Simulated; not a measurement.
# Li on Cu(100): change of the work function, part 2 of 4

How does Li on the hollow site change the work function of Cu(100) as the layer fills?

Plane-wave DFT, PBE, built-in PAW.

So far, work function, upper face (eV): step 2 (the clean slab) 4.57.

**3. Adsorbate added, k-mesh 4×4×1, coverage 0.111 ML**

System of this step: Li/Cu(100). The cell holds 37 atoms: 36 Cu and 1 Li. Its edges and angles: a = 7.658 Å, b = 7.658 Å, c = 25.396 Å, α = 90.0°, β = 90.0°, γ = 90.0°. Vacuum lies along c.

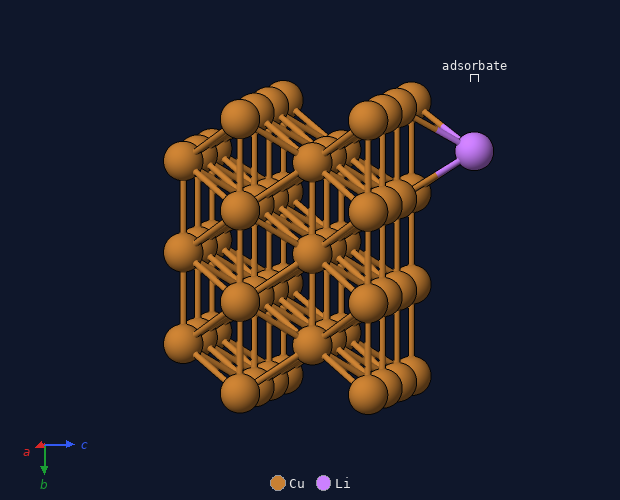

The cell of this step (copper orange, lithium purple). Some periodic images of atoms are drawn too.

The clean slab as it ended is repeated in the plane and the adsorbate is set on one face; the cell's size fixes the coverage, and the k-mesh shrinks with it to keep the sampling density about even. Adsorbate and upper layers relax, since the dipole depends on the height.

input.yaml reads:

```yaml
crystal:
  lattice:
    - [7.6579664403, 0.0, 0.0]
    - [0.0, 7.6579664403, 0.0]
    - [0.0, 0.0, 25.3962664858]
  atoms:
    - { symbol: Cu, position: [0.1666666667, 0.1666666667, 0.3543827989] }
    - { symbol: Cu, position: [0.0, 0.0, 0.4254562381] }
    - { symbol: Cu, position: [0.1666666667, 0.1666666667, 0.4977633208] }
    - { symbol: Cu, position: [0.0, 0.0, 0.5677200426] }
    - { symbol: Cu, position: [0.1666666667, 0.5, 0.3543827989] }
    - { symbol: Cu, position: [0.0, 0.3333333333, 0.4254562381] }
    - { symbol: Cu, position: [0.1666666667, 0.5, 0.4977633208] }
    - { symbol: Cu, position: [0.0, 0.3333333333, 0.5677200426] }
    - { symbol: Cu, position: [0.1666666667, 0.8333333333, 0.3543827989] }
    - { symbol: Cu, position: [0.0, 0.6666666667, 0.4254562381] }
    - { symbol: Cu, position: [0.1666666667, 0.8333333333, 0.4977633208] }
    - { symbol: Cu, position: [0.0, 0.6666666667, 0.5677200426] }
    - { symbol: Cu, position: [0.5, 0.1666666667, 0.3543827989] }
    - { symbol: Cu, position: [0.3333333333, 0.0, 0.4254562381] }
    - { symbol: Cu, position: [0.5, 0.1666666667, 0.4977633208] }
    - { symbol: Cu, position: [0.3333333333, 0.0, 0.5677200426] }
    - { symbol: Cu, position: [0.5, 0.5, 0.3543827989] }
    - { symbol: Cu, position: [0.3333333333, 0.3333333333, 0.4254562381] }
    - { symbol: Cu, position: [0.5, 0.5, 0.4977633208] }
    - { symbol: Cu, position: [0.3333333333, 0.3333333333, 0.5677200426] }
    - { symbol: Cu, position: [0.5, 0.8333333333, 0.3543827989] }
    - { symbol: Cu, position: [0.3333333333, 0.6666666667, 0.4254562381] }
    - { symbol: Cu, position: [0.5, 0.8333333333, 0.4977633208] }
    - { symbol: Cu, position: [0.3333333333, 0.6666666667, 0.5677200426] }
    - { symbol: Cu, position: [0.8333333333, 0.1666666667, 0.3543827989] }
    - { symbol: Cu, position: [0.6666666667, 0.0, 0.4254562381] }
    - { symbol: Cu, position: [0.8333333333, 0.1666666667, 0.4977633208] }
    - { symbol: Cu, position: [0.6666666667, 0.0, 0.5677200426] }
    - { symbol: Cu, position: [0.8333333333, 0.5, 0.3543827989] }
    - { symbol: Cu, position: [0.6666666667, 0.3333333333, 0.4254562381] }
    - { symbol: Cu, position: [0.8333333333, 0.5, 0.4977633208] }
    - { symbol: Cu, position: [0.6666666667, 0.3333333333, 0.5677200426] }
    - { symbol: Cu, position: [0.8333333333, 0.8333333333, 0.3543827989] }
    - { symbol: Cu, position: [0.6666666667, 0.6666666667, 0.4254562381] }
    - { symbol: Cu, position: [0.8333333333, 0.8333333333, 0.4977633208] }
    - { symbol: Cu, position: [0.6666666667, 0.6666666667, 0.5677200426] }
    - { symbol: Li, position: [0.1666666667, 0.1666666667, 0.6456172011] }
kpoints:
  mp_grid: { grid: [4, 4, 1] }
hamiltonian:
  xc: pbe
scf:
  occupations: { method: fermi_dirac, width: 0.1 }
  convergence: { dr2_threshold: 1.0e-08 }
efield:
  axis: 3
  dipole_correction: true
  ramp_position: 0.97
  ramp_width: 0.06
relax:
  f_tol: 0.02
  max_steps: 60
  constraints:
    - { sites: [0, 1, 4, 5, 8, 9, 12, 13, 16, 17, 20, 21, 24, 25, 28, 29, 32, 33] }
output:
  write_potential: true
  write_density: true
  volumetric_format: npy
```

Started as:

```console
dft run input.yaml --threads 4 --pin off --max-ram 16384MiB --backend cpu --events-out ev --progress --plain --runs-dir out
```

Numbers of over 12 decimals in the logs are rounded to 6 here.

The log of the run:

```text
[...]
Crystal: 37 atoms, lattice volume = 1489.350 Å³
Basis set: ecut = 420 eV, 29081 PW (Γ), exchange–correlation on 108×108×360 points (8 copies of the dense FFT grid, shifted against one another)
Bands: 413, of which v1, the nominal top of the filled ones, is band 344 counted from 1 (343 counted from 0)
Symmetry: 8 space group operations
[...]
k-points: 6 of 16
[...]
SCF iter   1: F=—  HF=-238700.765233 eV  |F-HF|=—  |Δ(HF+E_count)|=         —  Δρ=2.15e-3  dr2=4.42e-1  ethr=1.77e-3  p=0.462 e·Å  D=5.62e-2 V/Å  ΔV_dip=-1.43 eV  dr2_dipole=7.03e-2  V_vac-E_F(+/−)=3.07/4.50 eV  ⟨swp⟩=8.5  Hψ=10952  notcnv=0  defer=195
[...]
SCF iter  12: F=-238700.758160 eV  HF=-238700.758160 eV  |F-HF|=9.09e-8  |Δ(HF+E_count)|=   1.66e-7  Δρ=4.84e-7  dr2=2.94e-9  ethr=1.46e-12  p=0.462 e·Å  D=5.61e-2 V/Å  ΔV_dip=-1.42 eV  dr2_dipole=5.15e-13  V_vac-E_F(+/−)=3.14/4.57 eV  ⟨swp⟩=8.8  Hψ=15361  notcnv=0
SCF 1 converged in 12 iterations: F = -238700.758160 eV  dr2 = 2.94e-9
[...]
relax step   1: F+E_penalty+E_count = -238700.75816049 eV  Δ(F+E_penalty+E_count) = +0.000e0 eV  max|allowed force component| = 1.923e-1 eV/Å  Δτ_max = 0.0000 Å  (12 SCF iters, accepted)
[...]
SCF iter  10: F=-238700.767620 eV  HF=-238700.767620 eV  |F-HF|=5.37e-8  |Δ(HF+E_count)|=   1.29e-7  Δρ=6.79e-7  dr2=5.20e-9  ethr=1.46e-12  p=0.424 e·Å  D=5.16e-2 V/Å  ΔV_dip=-1.31 eV  dr2_dipole=2.97e-12  V_vac-E_F(+/−)=3.26/4.57 eV  ⟨swp⟩=9.0  Hψ=15658  notcnv=0
SCF 2 converged in 10 iterations: F = -238700.767620 eV  dr2 = 5.20e-9
[...]
relax step   2: F+E_penalty+E_count = -238700.76762035 eV  Δ(F+E_penalty+E_count) = -9.460e-3 eV  max|allowed force component| = 8.513e-2 eV/Å  Δτ_max = 0.0899 Å  (10 SCF iters, accepted)
SCF iter   1: F=—  HF=-238700.768474 eV  |F-HF|=—  |Δ(HF+E_count)|=         —  Δρ=2.43e-4  dr2=5.12e-4  ethr=6.79e-7  p=0.424 e·Å  D=5.16e-2 V/Å  ΔV_dip=-1.31 eV  dr2_dipole=1.28e-5  V_vac-E_F(+/−)=3.26/4.57 eV  ⟨swp⟩=4.5  Hψ=6071  notcnv=0  defer=274
[...]
SCF iter   9: F=-238700.769013 eV  HF=-238700.769013 eV  |F-HF|=1.24e-8  |Δ(HF+E_count)|=   1.19e-8  Δρ=4.14e-7  dr2=2.22e-9  ethr=1.46e-12  p=0.427 e·Å  D=5.19e-2 V/Å  ΔV_dip=-1.32 eV  dr2_dipole=3.98e-11  V_vac-E_F(+/−)=3.25/4.57 eV  ⟨swp⟩=8.8  Hψ=15296  notcnv=0
SCF 3 converged in 9 iterations: F = -238700.769013 eV  dr2 = 2.22e-9
relax step   3: F+E_penalty+E_count = -238700.76901321 eV  Δ(F+E_penalty+E_count) = -1.393e-3 eV  max|allowed force component| = 4.020e-2 eV/Å  Δτ_max = 0.0107 Å  (9 SCF iters, accepted)
SCF iter   1: F=—  HF=-238700.768713 eV  |F-HF|=—  |Δ(HF+E_count)|=         —  Δρ=2.16e-4  dr2=3.62e-4  ethr=3.92e-7  p=0.427 e·Å  D=5.19e-2 V/Å  ΔV_dip=-1.32 eV  dr2_dipole=1.72e-7  V_vac-E_F(+/−)=3.25/4.57 eV  ⟨swp⟩=3.7  Hψ=6287  notcnv=0  defer=264
[...]
SCF iter   9: F=-238700.769346 eV  HF=-238700.769346 eV  |F-HF|=8.18e-9  |Δ(HF+E_count)|=   1.91e-8  Δρ=3.11e-7  dr2=1.27e-9  ethr=1.46e-12  p=0.428 e·Å  D=5.20e-2 V/Å  ΔV_dip=-1.32 eV  dr2_dipole=4.28e-11  V_vac-E_F(+/−)=3.25/4.57 eV  ⟨swp⟩=8.5  Hψ=14977  notcnv=0
SCF 4 converged in 9 iterations: F = -238700.769346 eV  dr2 = 1.27e-9
relax step   4: F+E_penalty+E_count = -238700.76934603 eV  Δ(F+E_penalty+E_count) = -3.328e-4 eV  max|allowed force component| = 1.531e-3 eV/Å  Δτ_max = 0.0060 Å  (9 SCF iters, accepted)
NSCF: frozen V_eff on 6 k-points
the search or the solves at the SCF's close seem to have found levels that the self-consistency loop had missed (the run counts 5). By its estimate they hold under 1e-12 electrons; where the run keeps them, the occupations were computed again with them
[...]
SCF converged after 9 iterations
Free energy (F): -238700.769346 eV
[...]
Internal energy: -238700.365207 eV  (E = F + TS)
E sigma→0 (E₀):  -238700.567277 eV
Entropy (-TS):   -0.404139 eV (-10.923 meV/atom)
Fermi energy:    2.087658 eV
Dipole field:    D = 0.052012 V/Å  (p = 0.428094 e·Å, saw-weighted, corrected)
Work function:   Φ+ = 3.2477 eV   Φ− = 4.5686 eV
[...]
--- Forces (eV/Å), atoms counted from 1 ---
  atom   1  Cu     0.00000000     0.00000000     0.10670774
  atom   2  Cu    -0.01702216    -0.01702216    -0.09819333
  atom   3  Cu    -0.00000000     0.00000000    -0.00153068
  atom   4  Cu     0.00048779     0.00048779     0.00045915
  atom   5  Cu     0.00000000    -0.00250336     0.11632822
  atom   6  Cu    -0.01702216     0.01702216    -0.09819333
  atom   7  Cu     0.00000000     0.00065895     0.00041853
  atom   8  Cu     0.00048779    -0.00048779     0.00045915
  atom   9  Cu     0.00000000     0.00250336     0.11632822
  atom  10  Cu    -0.01571250     0.00000000    -0.12024705
  atom  11  Cu     0.00000000    -0.00065895     0.00041853
  atom  12  Cu     0.00073016     0.00000000    -0.00012132
  atom  13  Cu    -0.00250336     0.00000000     0.11632822
  atom  14  Cu     0.01702216    -0.01702216    -0.09819333
  atom  15  Cu     0.00065895     0.00000000     0.00041853
  atom  16  Cu    -0.00048779     0.00048779     0.00045915
  atom  17  Cu    -0.00216742    -0.00216742     0.10582614
  atom  18  Cu     0.01702216     0.01702216    -0.09819333
  atom  19  Cu     0.00026201     0.00026201     0.00043202
  atom  20  Cu    -0.00048779    -0.00048779     0.00045915
  atom  21  Cu    -0.00216742     0.00216742     0.10582614
  atom  22  Cu     0.01571250     0.00000000    -0.12024705
  atom  23  Cu     0.00026201    -0.00026201     0.00043202
  atom  24  Cu    -0.00073016     0.00000000    -0.00012132
  atom  25  Cu     0.00250336     0.00000000     0.11632822
  atom  26  Cu    -0.00000000    -0.01571250    -0.12024705
  atom  27  Cu    -0.00065895     0.00000000     0.00041853
  atom  28  Cu    -0.00000000     0.00073016    -0.00012132
  atom  29  Cu     0.00216742    -0.00216742     0.10582614
  atom  30  Cu    -0.00000000     0.01571250    -0.12024705
  atom  31  Cu    -0.00026201     0.00026201     0.00043202
  atom  32  Cu    -0.00000000    -0.00073016    -0.00012132
  atom  33  Cu     0.00216742     0.00216742     0.10582614
  atom  34  Cu    -0.00000000    -0.00000000    -0.12462889
  atom  35  Cu    -0.00026201    -0.00026201     0.00043202
  atom  36  Cu    -0.00000000    -0.00000000    -0.00067414
  atom  37  Li     0.00000000     0.00000000     0.00048685
  max |Σ_I F_I| component: 2.97e-5 eV/Å
--- Band table (eV; the first three rows and the last of 6) ---
  k-point 0: bands = [... 340 lower, 1.2839, 1.5181, 1.5181, 1.5805, 1.6075, 2.2113, 2.2113, 2.2324, ... 65 higher]
  k-point 1: bands = [... 340 lower, 1.4452, 1.6128, 1.7818, 1.8519, 1.8964, 1.9037, 2.2096, 2.9988, ... 65 higher]
  k-point 2: bands = [... 340 lower, 1.7478, 1.9540, 2.0573, 2.1791, 2.3041, 2.3188, 2.4418, 2.4542, ... 65 higher]
  k-point 5: bands = [... 340 lower, 2.3231, 2.3244, 2.3273, 2.3291, 2.3291, 2.7845, 2.9597, 2.9597, ... 65 higher]
--- Relaxed structure (4 steps of the walk, 4 accepted, 0 SCFs on fresh bases) ---
  F+E_penalty+E_count = -238700.76934603 eV   max|allowed force component| = 1.531e-3 eV/Å
  atoms:
    - { symbol: Cu, position: [0.166667, 0.166667, 0.3543827989] }
    - { symbol: Cu, position: [1.6666659794015232e-11, 1.6666659794015232e-11, 0.4254562381] }
    - { symbol: Cu, position: [0.166667, 0.166667, 0.497105] }
    - { symbol: Cu, position: [-1.6885428772654597e-5, -1.688542877265469e-5, 0.567871] }
    - { symbol: Cu, position: [0.166667, 0.500000, 0.3543827989] }
    - { symbol: Cu, position: [1.6666659794015232e-11, 0.333333, 0.4254562381] }
    - { symbol: Cu, position: [0.166667, 0.500451, 0.497573] }
    - { symbol: Cu, position: [-1.688542877265459e-5, 0.333350, 0.567871] }
    - { symbol: Cu, position: [0.166667, 0.833333, 0.3543827989] }
    - { symbol: Cu, position: [1.6666659794015232e-11, 0.666667, 0.4254562381] }
    - { symbol: Cu, position: [0.166667, 0.832883, 0.497573] }
    - { symbol: Cu, position: [0.000134211, 0.666667, 0.568215] }
    - { symbol: Cu, position: [0.500000, 0.166667, 0.3543827989] }
    - { symbol: Cu, position: [0.333333, 1.6666659794015232e-11, 0.4254562381] }
    - { symbol: Cu, position: [0.500451, 0.166667, 0.497573] }
    - { symbol: Cu, position: [0.333350, -1.6885428772654682e-5, 0.567871] }
    - { symbol: Cu, position: [0.500000, 0.500000, 0.3543827989] }
    - { symbol: Cu, position: [0.333333, 0.333333, 0.4254562381] }
    - { symbol: Cu, position: [0.500069, 0.500069, 0.497823] }
    - { symbol: Cu, position: [0.333350, 0.333350, 0.567871] }
    - { symbol: Cu, position: [0.500000, 0.833333, 0.3543827989] }
    - { symbol: Cu, position: [0.333333, 0.666667, 0.4254562381] }
    - { symbol: Cu, position: [0.500069, 0.833264, 0.497823] }
    - { symbol: Cu, position: [0.333199, 0.666667, 0.568215] }
    - { symbol: Cu, position: [0.833333, 0.166667, 0.3543827989] }
    - { symbol: Cu, position: [0.666667, 1.6666659794015232e-11, 0.4254562381] }
    - { symbol: Cu, position: [0.832883, 0.166667, 0.497573] }
    - { symbol: Cu, position: [0.666667, 0.000134211, 0.568215] }
    - { symbol: Cu, position: [0.833333, 0.500000, 0.3543827989] }
    - { symbol: Cu, position: [0.666667, 0.333333, 0.4254562381] }
    - { symbol: Cu, position: [0.833264, 0.500069, 0.497823] }
    - { symbol: Cu, position: [0.666667, 0.333199, 0.568215] }
    - { symbol: Cu, position: [0.833333, 0.833333, 0.3543827989] }
    - { symbol: Cu, position: [0.666667, 0.666667, 0.4254562381] }
    - { symbol: Cu, position: [0.833264, 0.833264, 0.497823] }
    - { symbol: Cu, position: [0.666667, 0.666667, 0.567905] }
    - { symbol: Li, position: [0.166667, 0.166667, 0.642670] }
```

The job ended after 9.6 min (4 threads of Arm Neoverse V2, shared host; peak memory 11 GiB; 38 min of CPU time).

Relaxation path:

```tsv
step	energy less that of the first step (eV)	largest force component (eV/Å)
1	0.0000	0.1923
2	-0.0095	0.0851
3	-0.0109	0.0402
4	-0.0112	0.0015
```

Forces are held to the 8 operations that the run works with; a distortion that breaks them can't arise in this run.

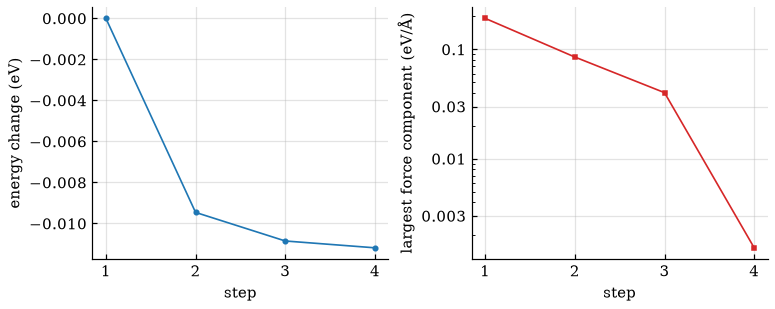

Energy and largest force along the relaxation.

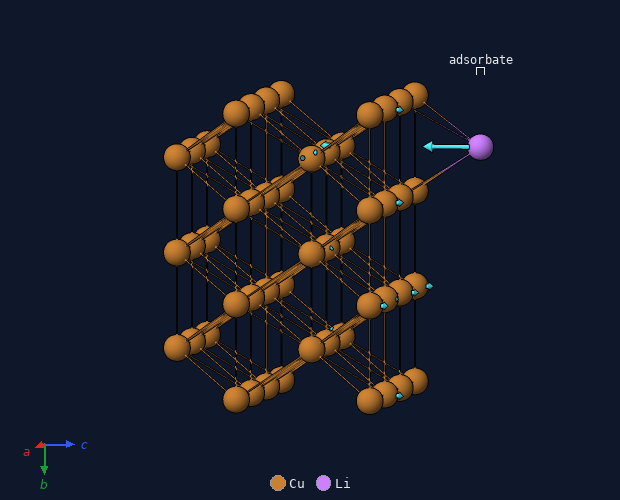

Displacements in the relaxation, exaggerated; the longest in the cell stands for 0.07 Å. Some periodic images of atoms are drawn too.

The atoms that moved most (Å):

```tsv
atom	dx	dy	dz	length
Li37	0.000	0.000	-0.075	0.075
Cu3	0.000	0.000	-0.017	0.017
Cu32	0.000	-0.001	0.013	0.013
Cu24	-0.001	0.000	0.013	0.013
Cu12	0.001	0.000	0.013	0.013
Cu28	0.000	0.001	0.013	0.013
Cu11	0.000	-0.003	-0.005	0.006
Cu27	-0.003	0.000	-0.005	0.006
```

Final coordinates:

```xyz
37
Lattice="7.6580 0.0000 0.0000 0.0000 7.6580 0.0000 0.0000 0.0000 25.3963" Properties=species:S:1:pos:R:3
Cu    1.2763    1.2763    9.0000
Cu    0.0000    0.0000   10.8050
Cu    1.2763    1.2763   12.6246
Cu   -0.0001   -0.0001   14.4218
Cu    1.2763    3.8290    9.0000
Cu    0.0000    2.5527   10.8050
Cu    1.2763    3.8324   12.6365
Cu   -0.0001    2.5528   14.4218
Cu    1.2763    6.3816    9.0000
Cu    0.0000    5.1053   10.8050
Cu    1.2763    6.3782   12.6365
Cu    0.0010    5.1053   14.4305
Cu    3.8290    1.2763    9.0000
Cu    2.5527    0.0000   10.8050
Cu    3.8324    1.2763   12.6365
Cu    2.5528   -0.0001   14.4218
Cu    3.8290    3.8290    9.0000
Cu    2.5527    2.5527   10.8050
Cu    3.8295    3.8295   12.6428
Cu    2.5528    2.5528   14.4218
Cu    3.8290    6.3816    9.0000
Cu    2.5527    5.1053   10.8050
Cu    3.8295    6.3811   12.6428
Cu    2.5516    5.1053   14.4305
Cu    6.3816    1.2763    9.0000
Cu    5.1053    0.0000   10.8050
Cu    6.3782    1.2763   12.6365
Cu    5.1053    0.0010   14.4305
Cu    6.3816    3.8290    9.0000
Cu    5.1053    2.5527   10.8050
Cu    6.3811    3.8295   12.6428
Cu    5.1053    2.5516   14.4305
Cu    6.3816    6.3816    9.0000
Cu    5.1053    5.1053   10.8050
Cu    6.3811    6.3811   12.6428
Cu    5.1053    5.1053   14.4227
Li    1.2763    1.2763   16.3214
```

This step gave:

- energy at zero smearing: -238700.5673 eV
- work function, upper face: 3.248 eV
- work function, lower face: 4.569 eV
- dipole along the normal: 0.4281 e·Å
- step between the vacuum levels: -1.321 eV

Running mean over 1.805 Å of the planar mean; the ramp of the sawtooth is left out. Table of electron's electrostatic potential energy less the Fermi level by z:

```tsv
z (Å)	electron's electrostatic potential energy less the Fermi level (eV)
4	4.57
6	4.53
8	-1.45
10	-8.73
12	-8.60
14	-8.76
16	2.06
18	3.21
20	3.25
22	3.25
```

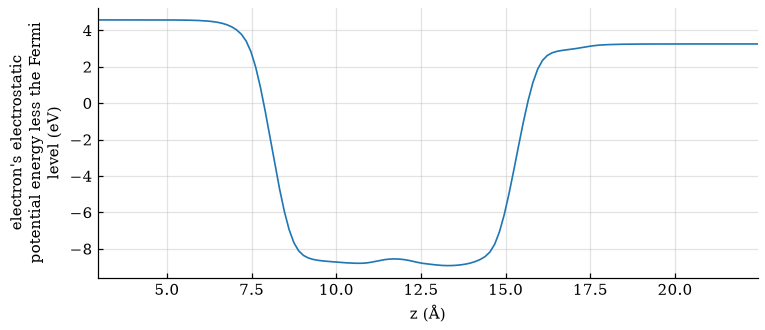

Electron's electrostatic potential energy less the Fermi level against z.

The relaxation took 4 steps and lowered the energy by 0.011 eV; the largest force on the free atoms ends at 0.0015 eV/Å.

The covered face has 3.25 eV, -1.32 eV against the clean one; the bare back face has moved by -0.01 eV, a measure of how thin the slab is.

(Continued in part 3 of 4.)

[Logs are printed without paths, hosts, clocks, repeated set-up lines and the standing remarks that a program may print on its own settings, such as how far it seeks lower states.]

[Hosts, paths, dates, database ids (printed as entryN), source tags and the programs' standing remarks are cut or masked in the printed files.]

[Maps of the electrostatic potential energy from the program leave out the sawtooth potential of an applied field or a dipole correction, so their vacuum need not be flat; planar profiles and work functions include it.]
